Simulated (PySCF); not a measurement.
# Spin–spin coupling calculation, with input and output: C3H11NSi2

System: C3H11NSi2, SMILES [SiH3]N([SiH3])C1CC1.
Method: HCTH407/6-311G** indirect spin-spin coupling, non-relativistic, gas phase (PySCF 2.14.0).

The geometry comes from this level: GFN2-xTB. Figures and captions count atoms from 1; the log counts them from 0 in places.

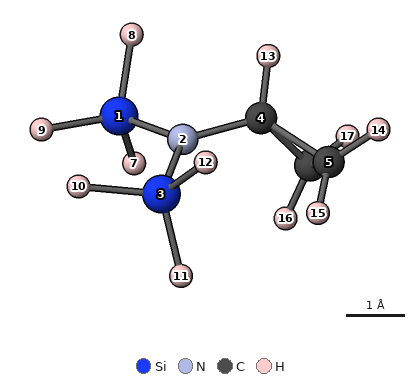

*The structure (ball-and-stick view, seen at an oblique angle; atoms are numbered from 1 in the order of the input).*

Bond lengths as drawn: C–C 1.49 to 1.50 Å, C–H 1.08 to 1.09 Å, C–N 1.43 Å, H–Si 1.46 to 1.47 Å and N–Si 1.74 Å.

The input
```
{"job": {"kind": "j", "xc": "HCTH407", "basis": "6-311G**"}, "charge": 0, "multiplicity": 1}
Si    -0.826737     1.992948    -0.171884
N     -0.564620     0.328352     0.258601
Si    -1.757156    -0.931967     0.237276
C      0.810029    -0.001981     0.482225
C      1.373978    -1.359002     0.208566
C      1.749566    -0.204789    -0.672356
H     -0.271097     2.276568    -1.501206
H     -0.129960     2.816214     0.822089
H     -2.266770     2.211659    -0.148514
H     -3.050166    -0.276184     0.396204
H     -1.740140    -1.683032    -1.028134
H     -1.469350    -1.835415     1.353293
H      1.224562     0.522262     1.340555
H      2.111837    -1.747418     0.895102
H      0.727050    -2.114678    -0.206905
H      1.323145    -0.180481    -1.663374
H      2.748829     0.198975    -0.611448
```

The first line tells a small driver script what to run in PySCF; the rest is the geometry in Å.

Launched with:
```bash
OMP_NUM_THREADS=1 python <driver script> task.json out
```

Output
```
coarse grid: 14392 points
cycle   1  E = -754.6811942677  dE =  4.166e-01  |g| = 5.966e-01  |ddm| = 3.182e+00
cycle   2  E = -754.4478190125  dE =  2.334e-01  |g| = 1.134e+00  |ddm| = 1.918e+00
cycle   3  E = -754.7632321597  dE = -3.154e-01  |g| = 1.778e-01  |ddm| = 1.544e+00
cycle   4  E = -754.7695910582  dE = -6.359e-03  |g| = 7.834e-02  |ddm| = 2.114e-01
cycle   5  E = -754.7710298984  dE = -1.439e-03  |g| = 1.179e-02  |ddm| = 7.380e-02
cycle   6  E = -754.7710649178  dE = -3.502e-05  |g| = 2.713e-03  |ddm| = 1.625e-02
cycle   7  E = -754.7710670111  dE = -2.093e-06  |g| = 6.392e-04  |ddm| = 3.981e-03
final grid: 127560 points
cycle   8  E = -754.7705578206  dE = -9.519e-05  |g| = 6.418e-03  |ddm| = 5.128e-02
cycle   9  E = -754.7705364791  dE =  2.134e-05  |g| = 1.135e-02  |ddm| = 1.589e-02
cycle  10  E = -754.7705653086  dE = -2.883e-05  |g| = 1.658e-03  |ddm| = 1.143e-02
cycle  11  E = -754.7705657918  dE = -4.832e-07  |g| = 7.001e-04  |ddm| = 1.811e-03
cycle  12  E = -754.7705659117  dE = -1.199e-07  |g| = 8.373e-05  |ddm| = 6.768e-04
cycle  13  E = -754.7705659136  dE = -1.927e-09  |g| = 3.170e-05  |ddm| = 1.360e-04
cycle  14  E = -754.7705659138  dE = -2.176e-10  |g| = 7.379e-06  |ddm| = 3.548e-05
```

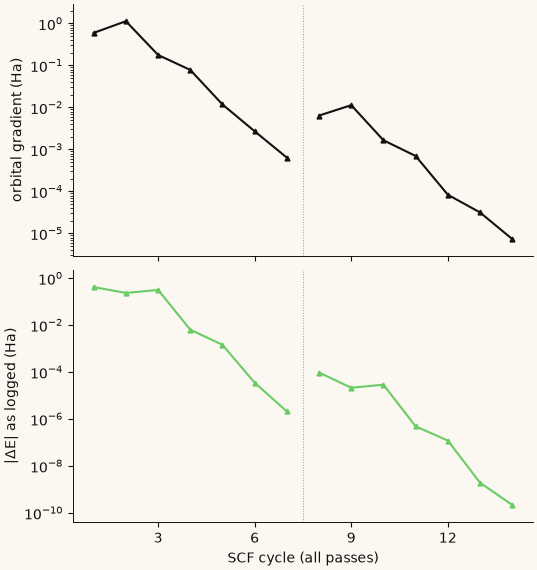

*Convergence of the self-consistent field: orbital gradient and size of the energy change against the SCF cycle. The dotted line marks the change from a coarse to the final integration grid.*

The first 7 cycles use a coarse grid, the final grid takes over at cycle 8, and the field converges after 14 cycles in all.

```
converged SCF energy = -754.7705659138

Indirect spin-spin couplings (Hz)
  i      j    bonds     total        FC       PSO       DSO        SD
  0 Si   1 N    1     15.626    17.650    -2.450     0.055     0.372
  0 Si   2 Si   2      9.508     9.778    -0.115    -0.020    -0.135
  0 Si   3 C    2     -1.097    -1.290     0.144    -0.016     0.064
  0 Si   4 C    3     -4.770    -4.847    -0.010     0.054     0.034
  0 Si   5 C    3     -1.945    -1.997     0.044     0.000     0.008
  0 Si   6 H    1   -190.988  -191.294     0.791    -0.266    -0.218
  0 Si   7 H    1   -193.280  -193.583     0.778    -0.264    -0.211
  0 Si   8 H    1   -191.981  -192.236     0.745    -0.266    -0.224
  0 Si   9 H    3     -2.344    -2.449     0.086    -0.042     0.060
  0 Si  10 H    3      0.128     0.016    -0.057     0.156     0.013
  0 Si  11 H    3     -5.860    -5.944    -0.150     0.275    -0.041
  0 Si  12 H    3     -1.657    -1.741     0.066    -0.007     0.025
  0 Si  13 H    4     -0.766    -0.807    -0.195     0.238    -0.003
  0 Si  14 H    4      0.846     0.857    -0.173     0.195    -0.033
  1 N    2 Si   1     17.475    19.408    -2.333     0.057     0.344
  1 N    3 C    1     -5.511    -5.283     0.305    -0.148    -0.386
  1 N    4 C    2      0.913     0.846     0.072    -0.009     0.004
  1 N    5 C    2      0.884     0.780     0.115    -0.011    -0.000
  1 N    6 H    2     -1.191    -1.219    -0.007     0.049    -0.014
  1 N    7 H    2     -1.883    -1.935     0.019     0.030     0.004
  1 N    8 H    2     -3.685    -3.773     0.041     0.021     0.026
  1 N    9 H    2     -4.447    -4.514     0.029     0.016     0.022
  1 N   10 H    2     -1.514    -1.526    -0.023     0.054    -0.019
  1 N   11 H    2     -1.391    -1.450     0.022     0.028     0.009
  1 N   12 H    2     -2.622    -2.457    -0.146    -0.030     0.011
  1 N   13 H    3     -1.136    -1.152    -0.098     0.127    -0.012
  1 N   14 H    3     -2.253    -2.184    -0.031    -0.063     0.025
  1 N   15 H    3     -2.256    -2.220     0.032    -0.092     0.023
  1 N   16 H    3     -0.807    -0.842    -0.084     0.124    -0.005
  2 Si   3 C    2      0.575     0.354     0.171    -0.002     0.052
  2 Si   4 C    3     -6.308    -6.318     0.015    -0.019     0.013
  2 Si   5 C    3     -0.887    -0.862    -0.077     0.029     0.022
  2 Si   6 H    3     -0.592    -0.690    -0.089     0.180     0.007
  2 Si   7 H    3     -4.786    -4.882    -0.137     0.260    -0.027
  2 Si   8 H    3     -2.330    -2.423     0.083    -0.051     0.061
  2 Si   9 H    1   -191.255  -191.524     0.758    -0.271    -0.218
  2 Si  10 H    1   -186.684  -186.992     0.779    -0.272    -0.198
  2 Si  11 H    1   -197.958  -198.261     0.810    -0.277    -0.229
  2 Si  12 H    3     -3.036    -3.097    -0.175     0.239    -0.003
  2 Si  13 H    4      0.277     0.204    -0.130     0.161     0.042
  2 Si  14 H    4      0.627     0.652     0.161    -0.248     0.063
  2 Si  15 H    4      0.341     0.331    -0.009     0.012     0.006
  2 Si  16 H    4     -0.510    -0.527    -0.230     0.261    -0.014
  3 C    4 C    1     10.307    10.997    -0.944     0.254         -
  3 C    5 C    1      8.017     8.731    -0.964     0.250         -
  3 C    6 H    3     -0.173    -0.130    -0.057     0.015         -
  3 C    7 H    3      1.946     1.913    -0.137     0.169         -
  3 C    8 H    3      6.591     6.813     0.191    -0.413         -
  3 C    9 H    3      5.444     5.647     0.191    -0.394         -
  3 C   10 H    3     -0.584    -0.534     0.051    -0.101         -
  3 C   11 H    3      1.515     1.499    -0.117     0.132         -
  3 C   12 H    1    143.036   141.564     0.167     1.305         -
  3 C   13 H    2     -1.340    -1.423     0.254    -0.172         -
  3 C   14 H    2     -3.760    -3.843     0.229    -0.146         -
  3 C   15 H    2     -3.557    -3.651     0.227    -0.132         -
  3 C   16 H    2     -1.085    -1.153     0.255    -0.187         -
  4 C    5 C    1      8.588     8.923    -0.533     0.198         -
  4 C    7 H    4     -0.214    -0.143     0.160    -0.231         -
  4 C    8 H    4      1.511     1.640     0.192    -0.321         -
  4 C    9 H    4      1.821     2.000     0.177    -0.356         -
  4 C   10 H    4      0.453     0.390    -0.043     0.106         -
  4 C   11 H    4      1.009     0.938    -0.153     0.223         -
  4 C   12 H    2     -0.373    -0.384     0.215    -0.205         -
  4 C   13 H    1    134.750   133.059     0.802     0.889         -
  4 C   14 H    1    131.725   129.973     0.771     0.981         -
  4 C   15 H    2     -2.017    -2.106     0.353    -0.264         -
  4 C   16 H    2     -2.688    -2.779     0.416    -0.325         -
  5 C    7 H    4      0.333     0.374     0.018    -0.060         -
  5 C    9 H    4      0.352     0.481     0.202    -0.332         -
  5 C   11 H    4     -0.240    -0.189     0.164    -0.215         -
  5 C   12 H    2      0.758     0.762     0.197    -0.200         -
  5 C   13 H    2     -2.865    -2.968     0.424    -0.322         -
  5 C   14 H    2     -2.325    -2.427     0.360    -0.259         -
  5 C   15 H    1    134.283   132.583     0.751     0.949         -
  5 C   16 H    1    133.688   131.958     0.844     0.886         -
  6 H    7 H    2      5.064     6.166     0.760    -1.862         -
  6 H    8 H    2      1.635     2.841     0.853    -2.058         -
  6 H    9 H    4     -0.574    -0.131     0.424    -0.867         -
  6 H   10 H    4     -0.159    -0.056     0.112    -0.216         -
  6 H   12 H    4      0.269     0.582     0.497    -0.810         -
  6 H   13 H    5     -0.196    -0.012     0.870    -1.054         -
  6 H   15 H    5      0.583     0.078    -1.069     1.574         -
  6 H   16 H    5      0.244     0.130     0.037     0.077         -
  7 H    8 H    2     -1.540    -0.275     0.881    -2.146         -
  7 H   11 H    4     -0.383    -0.008     0.544    -0.919         -
  7 H   12 H    4      0.557     0.053    -1.084     1.588         -
  7 H   15 H    5     -0.344    -0.070     0.425    -0.699         -
  8 H    9 H    4      1.001     0.136    -0.978     1.844         -
  8 H   10 H    4     -0.332    -0.045     0.249    -0.536         -
  8 H   12 H    4     -0.904    -0.221     0.780    -1.463         -
  8 H   14 H    5     -0.488    -0.114     0.610    -0.984         -
  8 H   15 H    5     -0.490    -0.021     0.406    -0.874         -
  8 H   16 H    5     -0.509     0.000     0.807    -1.317         -
  9 H   10 H    2      2.275     3.392     0.787    -1.904         -
  9 H   11 H    2     -2.467    -1.221     0.844    -2.090         -
  9 H   12 H    4     -0.879    -0.423     0.850    -1.306         -
  9 H   13 H    5     -0.528    -0.013     0.866    -1.381         -
  9 H   14 H    5     -1.196    -0.356     0.559    -1.398         -
  9 H   15 H    5     -0.308     0.124     0.483    -0.915         -
  9 H   16 H    5      0.196     0.600     0.929    -1.332         -
 10 H   11 H    2      5.779     6.916     0.754    -1.891         -
 10 H   12 H    4      0.560     1.015     1.193    -1.648         -
 10 H   14 H    5      0.303    -0.275    -1.428     2.006         -
 10 H   15 H    5      0.303     0.018    -0.628     0.912         -
 11 H   12 H    4      0.180     0.167     0.246    -0.234         -
 11 H   14 H    5      0.679     0.213    -1.087     1.553         -
 11 H   15 H    5     -0.298    -0.027     0.595    -0.866         -
 11 H   16 H    5     -0.225    -0.038     0.939    -1.126         -
 12 H   13 H    3      6.667     6.551     0.068     0.049         -
 12 H   14 H    3      2.849     3.135     2.263    -2.549         -
 12 H   15 H    3      2.742     3.036     2.268    -2.562         -
 12 H   16 H    3      5.477     5.361     0.108     0.007         -
 13 H   14 H    2     -8.022    -7.987     2.657    -2.692         -
 13 H   15 H    3      5.100     5.410     2.367    -2.677         -
 13 H   16 H    3      7.784     7.765     0.412    -0.393         -
 14 H   15 H    3      8.646     8.495     0.124     0.027         -
 14 H   16 H    3      4.204     4.499     2.309    -2.605         -
 15 H   16 H    2     -7.294    -7.230     2.714    -2.779         -
```

Summary

| quantity | value |
| --- | --- |
| outcome | converged |
| total energy | −754.770566 hartree |
| HOMO | −5.52 eV |
| LUMO | −0.47 eV |
| dipole moment | 0.71 D |
| hardware | 1 CPU thread, shared host |
| wall time | 33 s |
| peak memory | 0.73 GiB |

Remarks

Settings chosen away from the usual ones: HCTH407/6-311G**.

Hardware used: one thread of Arm Neoverse V2. The machine was shared with other jobs.
